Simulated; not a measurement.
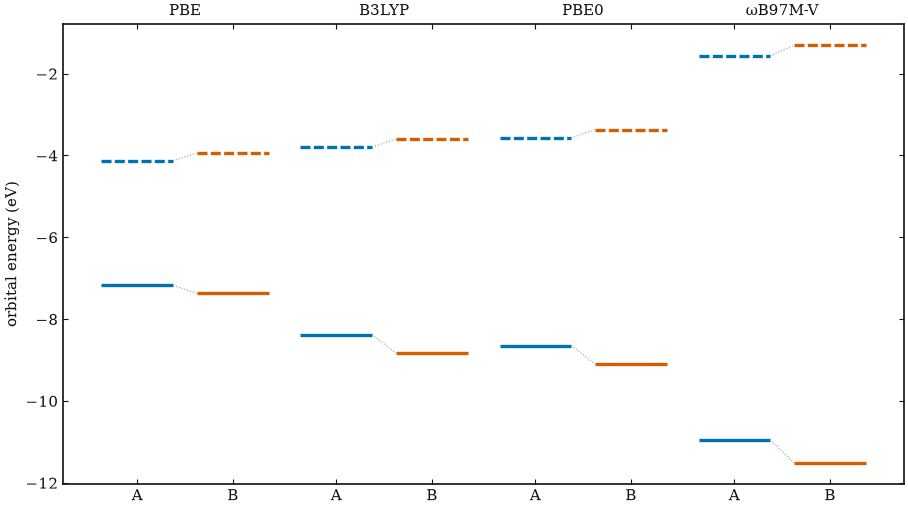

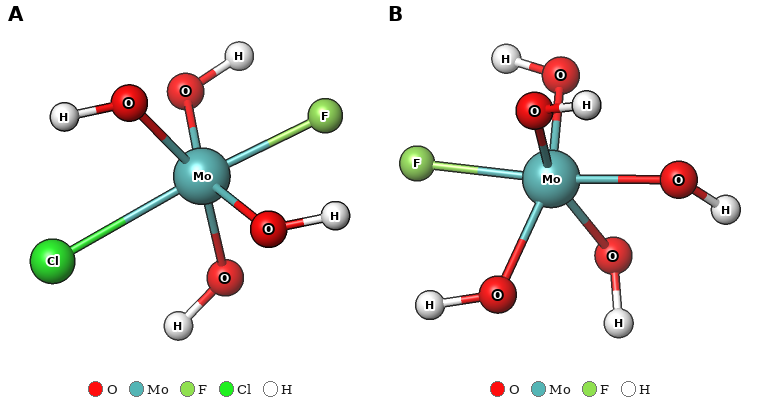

One change: A, MoH₄O₄ClF (SMILES [OH][Mo]([OH])([OH])([OH])([F])[Cl]), becomes B, MoH₅O₅F (SMILES [OH][Mo]([OH])([OH])([OH])([OH])[F]). Cl on Mo is replaced by OH. HOMO (solid) and LUMO (dashed) computed in def2-TZVPP at PBE0-D4/def2-TZVP geometries, both minima by their frequencies, gas phase.

What does the change do to HOMO and LUMO?

PBE: the HOMO falls by 0.20 eV, the LUMO rises by 0.19 eV, and the separation goes from 3.04 to 3.44 eV. B3LYP: the HOMO falls by 0.45 eV, the LUMO rises by 0.19 eV, and the separation goes from 4.59 to 5.23 eV. PBE0: the HOMO falls by 0.44 eV, the LUMO rises by 0.20 eV, and the separation goes from 5.08 to 5.72 eV. ωB97M-V: the HOMO falls by 0.57 eV, the LUMO rises by 0.26 eV, and the separation goes from 9.38 to 10.21 eV.

Do the functionals agree on the effect?

They agree on the direction for both levels; the HOMO shift lies between −0.57 and −0.20 eV and the LUMO shift between 0.19 and 0.26 eV, while the separations themselves differ by up to 6.8 eV between functionals.

Known limits of this run: core potentials past krypton.
